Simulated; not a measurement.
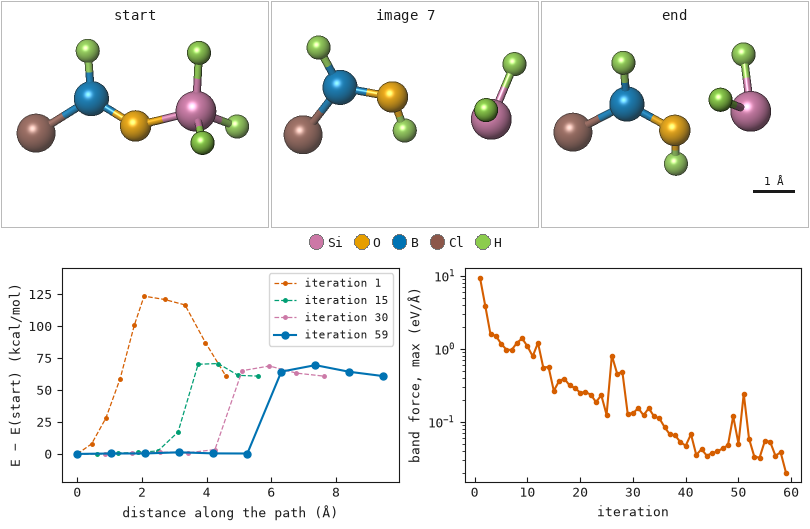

A nudged-elastic-band calculation for BSiH4OCl. Images are numbered from 0 (start) to 9 (end). The plot follows the band through its iterations. Style: ball-and-stick. Shown at a tilt.

The calculation used an electronic-structure code, RKS CAM-B3LYP/def2-SVP. Set-up: 8 movable images; no climbing image; force threshold 0.03 eV/Å; iteration limit 60; starting path through a guess of the saddle point.

**Did the band converge, and can the barrier be trusted?**

The run is converged, with reservations. The band converged in 59 iterations. The largest component of the band force went from 9.5 to 0.02 eV/Å. No image climbed, so unless symmetry puts the highest image on the saddle point, the true maximum along this path can be higher. The first iteration put the highest image at 123.5 kcal/mol. Forward barrier 69.5 kcal/mol, backward barrier 8.6 kcal/mol, with image 7 at the top; the reaction energy is +60.9 kcal/mol.

The run took 17 min on 2 threads of Intel(R) Xeon(R) Platinum 8259CL CPU @ 2.50GHz (Skylake/Cascade Lake) (shared host), peak memory 0.22 GiB.
